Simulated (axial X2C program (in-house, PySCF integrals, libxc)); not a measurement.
## TeF: relativistic diatomic calculation

TeF, single determinant with Ω = 1/2 (not the lowest found). The distance is the PBE0 minimum at charge 0. Computed at this level: expectation values, HF and Kohn-Sham, two-component X2C with atomic mean-field Coulomb and Gaunt terms, Te dyall-cv3z, F dyall-av3z (cores contracted) (axial X2C program (in-house, PySCF integrals, libxc)).

## The input
```
{"zs": [52, 9], "q": 0, "bas": ["dyall-cv3z", "dyall-av3z"], "r0": 2.0, "levels": ["PBE0", "HF", "BHandHLYP", "LDA", "PBE50"], "nst": 3}
```

The line is the task of a batch: nuclear charges, charge, bases, the levels to run, a first guess of the distance and further settings. This report covers the levels named above. The log is that of the reference distance, started from orbitals converged before.

Hardware: 1 thread of Arm Neoverse N1, 98 GiB of memory available, shared host.

Launched within a batch (the task file carries these settings):
```bash
python <driver script> task.json out
```

## The program's output
```
two-component X2C + atomic mean field  PBE0
basis functions 178  fitting functions 904  grid points 5080
iter        total energy     max residual
   1      -6890.402932263     2.36e-05
   2      -6890.402932272     2.07e-05
   3      -6890.402932275     3.17e-06
   4      -6890.402932275     2.44e-06
converged
one-electron -9708.58026903  Coulomb 2880.65289849  exact exchange -46.18548544  xc functional -141.42745050  nuclear repulsion 129.18880267  atomic mean-field constant -4.05142847
```

## Expectation values by level of theory

```csv
quantity,PBE0,HF,BHandHLYP,LDA,PBE50
effective field for an electron dipole moment (GV/cm),−13.4,−15.9,−14.4,−12.5,−14.5
field gradient at the first nucleus (a.u.),−2.68,−2.16,−2.59,−2.65,−2.76
field gradient at the second nucleus (a.u.),0.731,0.880,0.792,0.598,0.817
"A∥/gI, first nucleus (MHz)",−4320,−4990,−4400,−3960,−4550
"A∥/gI, second nucleus (MHz)",−542,−561,−548,−555,−546
```

Each column comes from one determinant with 3 or more unpaired spinors, which can mix states, in a basis with contracted cores. The spread over the levels shows only part of the uncertainty.

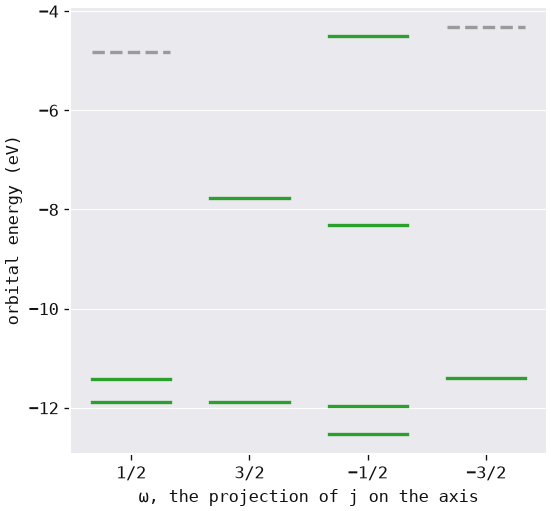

**Figure 1.** Orbital energies (PBE0) near the frontier at 1.92 Å, filled (solid) and empty (dashed). The highest filled spinor (−1/2; 62 % Te p, 14 % F p) lies at −4.51 eV, the lowest empty one (1/2; 85 % Te p, 10 % F p) at −4.82 eV.

## Summary

- outcome: converged
- wall time: 4.8 s
- peak memory: 0.32 GiB
